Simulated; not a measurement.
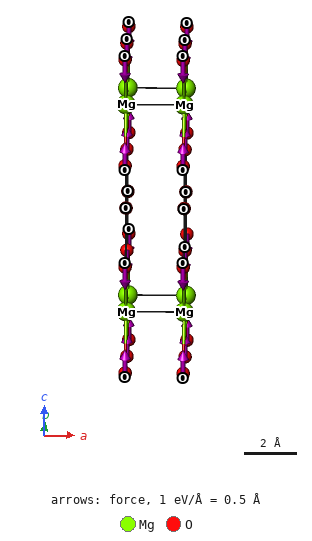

Starting geometry of a crystal of MgO$_{3}$ (a generated structure, set up in Pmmm) (coarse preliminary run) with the computed forces as purple arrows. A ball-and-stick model of the cell of the calculation, seen from a free direction.

Level of theory: DFT PBE, scalar-relativistic, plane waves, PAW.

Input
```yaml
crystal:
  lattice:
    - [2.27566509, 0.0, 0.0]
    - [0.0, 2.35000637, 0.0]
    - [0.0, 0.0, 8.4438435]
  atoms:
    - { symbol: Mg, position: [0.0, 0.0, 0.0] }
    - { symbol: O, position: [0.0, 0.5, 0.25604299] }
    - { symbol: O, position: [0.0, 0.0, 0.5] }
    - { symbol: O, position: [0.0, 0.5, 0.74395701] }
basis:
  ecutwfc: 420
kpoints:
  mp_grid: { grid: [8, 8, 2] }
hamiltonian:
  xc: pbe
scf:
  occupations: { method: gaussian, width: 0.1 }
  lower_state_search: "off"
output:
  forces: true
  stress: true
  eigenvalues: true
relax:
  adjacent_minimum: "off"
  f_tol: 0.04
  max_steps: 70
  cell: { stress_tol: 0.4 }
```

Run as
```bash
dft run input.yaml --threads 1 --pin off --max-ram 2048MiB --backend cpu --events-out ev --progress --plain --runs-dir out
```

Q: What follows when this structure is relaxed?

A: It isn't relaxed: the largest force vector, on O atoms, is 1.92 eV/Å. Measured relative to the changing cell, the final displacements run against the starting forces (cosine between the two patterns −1.00). The largest moves relative to the cell, 0.035 Å, are those of O2 and O4. O2 goes along +c. Mg stays in place. The drawn cell changes as follows: a 2.276 → 4.945 Å (+117.3 %), b 2.350 → 2.809 Å (+19.5 %), c 8.444 → 5.246 Å (−37.9 %); the volume changes by +61.4 %. Some distances before and after: Mg1–Mg1 2.276 → 4.945 Å, Mg1–O2 2.461 → 1.967 Å, Mg1–Mg1 (another image) 2.350 → 2.809 Å. Among the angles between lasting bonds that change: Mg1–O4–Mg1 57.0° → 91.1°, O2–Mg1–O4 123.0° → 88.9°, O2–Mg1–O2 57.0° → 91.1°. The space group stays Pmmm (No. 47). The energy falls by 1745 meV per atom in 36 accepted moves (48 points after the start). Largest force component: 1.9 eV/Å at the start, 0.0053 eV/Å at the end. The pressure goes from −2.64 to 0.13 GPa. The line search rejected the trial step at point 12 of the run, counted from 0. The SCF was repeated 11 times at an unchanged geometry on a basis and grid sized afresh for the cell, which shifted the energy by 124 meV per atom at most.

Cost: the PBE cell relaxation behind this (4 atoms in its input) took 2.2 min of wall time on one thread of Intel Xeon Platinum 8375C (Ice Lake), with a peak memory of 0.41 GiB. The host was shared, and the program was a development build.
